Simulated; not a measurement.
C2H8CaSi

The calculation's input:

```
crystal:
  periodic: [false, false, false]
  atoms:
    - {symbol: C, position_ang: [-1.697959, -1.761018, 0.990676]}
    - {symbol: C, position_ang: [-0.483744, 0.723369, -0.798709]}
    - {symbol: Ca, position_ang: [1.922713, 0.485766, -0.880614]}
    - {symbol: Si, position_ang: [-0.680966, -1.067025, -0.446679]}
    - {symbol: H, position_ang: [-1.445833, -1.255841, 1.930552]}
    - {symbol: H, position_ang: [-1.523910, -2.835123, 1.123830]}
    - {symbol: H, position_ang: [-2.767908, -1.606943, 0.807748]}
    - {symbol: H, position_ang: [0.775225, -1.531406, -0.110915]}
    - {symbol: H, position_ang: [-0.946886, -1.853764, -1.690829]}
    - {symbol: H, position_ang: [-1.111607, 1.059198, -1.631380]}
    - {symbol: H, position_ang: [-0.704663, 1.358006, 0.074657]}
    - {symbol: H, position_ang: [3.581399, 1.607080, -0.502296]}
basis:
  gaussian: {orbitals: def2-TZVPD}
total_charge: 0
magnetization: {spin_polarized: false}
hamiltonian: {xc: {name: PBE0}}
output: {forces: true, orbitals: {seedname: orbitals}}
```

Command:

```sh
dft run input.yaml --threads 2 --pin off --max-ram 4350MiB --events-out events.jsonl --progress --plain --runs-dir runs
```

Geometry: B3LYP/6-31G*.

These are results of isolated molecule in a Gaussian basis; Kohn-Sham density functional theory, functional PBE0, not measurements.

> What can the converged electron density and electron localisation function tell about the bonding?

C–Si (1.84 Å): ρ at the midpoint is about 0.98 e/Å³; the ELF peaks at about 0.90 between the atoms (a shared electron pair).
C–Ca (2.42 Å): ρ at the midpoint is about 0.34 e/Å³; the ELF peaks at about 0.95 in the valence shell of C, 0.8 Å from its nucleus, and is about 0.30 at the midpoint.
Ca–Si (3.06 Å): the density is about 0.17 e/Å³ at the midpoint; the ELF is about 0.20 at the midpoint.

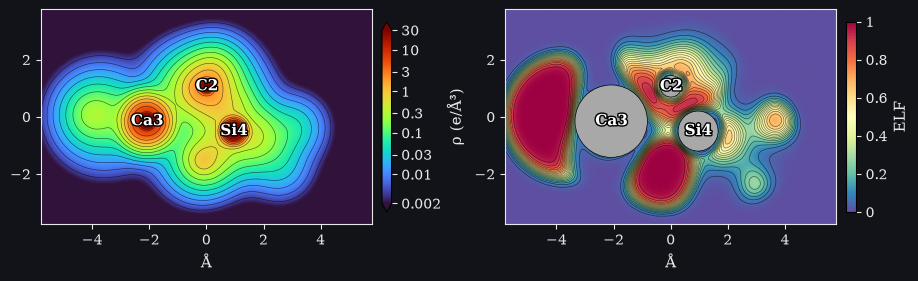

Computed electron density and electron localisation function on the plane of atoms C2, Si4 and Ca3, in this order. Grey discs cover the atomic cores in the ELF map. 

Time and hardware: the run behind this (12 atoms in its input) needed 9.6 s of wall time on 2 threads of Arm Neoverse V2. The host was shared, and the program was a development build.
